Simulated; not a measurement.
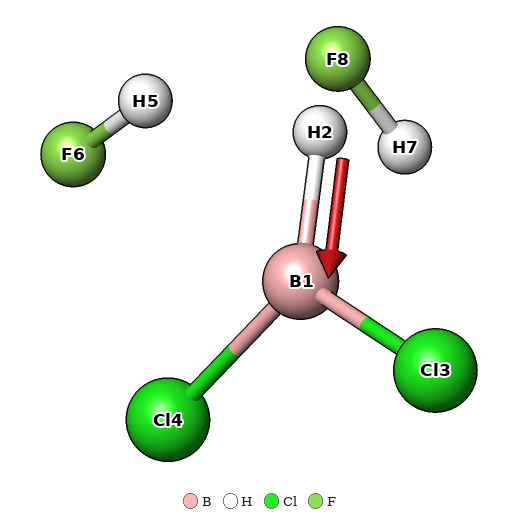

The arrows show one normal mode. Harmonic vibrations computed with RKS PBE0-D4/def2-TZVP at a stationary point of the same level.

> What kind of motion is it?

Mostly B–H stretching.

> Estimate its harmonic wavenumber.

2728 cm⁻¹; it is mode 16 of 18 counted from the lowest.

Time and hardware: the PBE0-D4/def2-TZVP vibrational analysis behind this (8 atoms in its input) took 91 s of wall time on 4 threads of Arm Neoverse V1. The host was shared with other jobs. The program was a development build.
